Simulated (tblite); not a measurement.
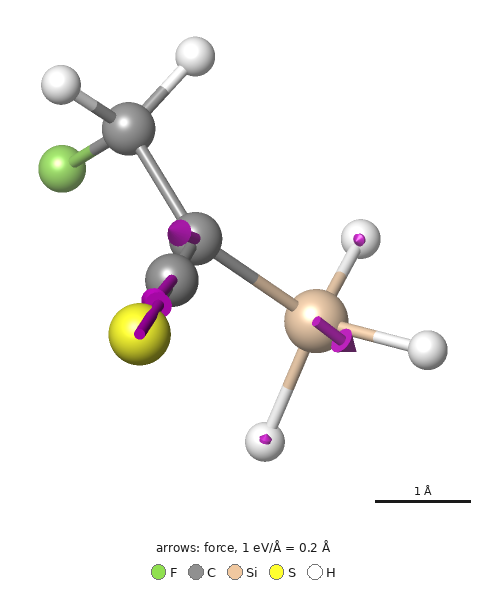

Starting geometry of C₃H₅FSSi with the computed forces as purple arrows. A ball-and-stick model, seen from a free direction.

The calculation used tblite 0.8.0, GFN2-xTB geometry optimisation, gas phase. 

Is this structure relaxed? If not, where do the atoms go?

Answer. It isn't relaxed: the largest force vector, on the S atom, is 6.22 eV/Å. The final displacements have little in common with the starting forces (cosine between the two patterns 0.17). The energy falls by 1.172 eV in 80 geometry steps. The largest move after the best rigid fit is that of an H atom, 0.66 Å. By element the largest moves are H 0.66 Å, S 0.57 Å, F 0.32 Å, C 0.27 Å, Si 0.05 Å. Some distances before and after: C–S 1.802 → 1.560 Å, C–Si 1.806 → 1.908 Å, H–Si 1.492 → 1.460 Å, C–C 1.302 → 1.291 Å. Bond angles that change, for instance: C–C–S 178.8° → 173.8°, H–Si–H 107.4° → 111.8°, C–C–Si 119.3° → 115.2°. Among other motions, groups turn about C–Si by about 35°, C–C by about 20°.

Timing: the GFN2-xTB geometry optimisation behind this (11 atoms in its input) took 0.23 s of wall time on one thread of AMD EPYC 9R45, with a peak memory of 0.18 GiB. The host was shared with other jobs.
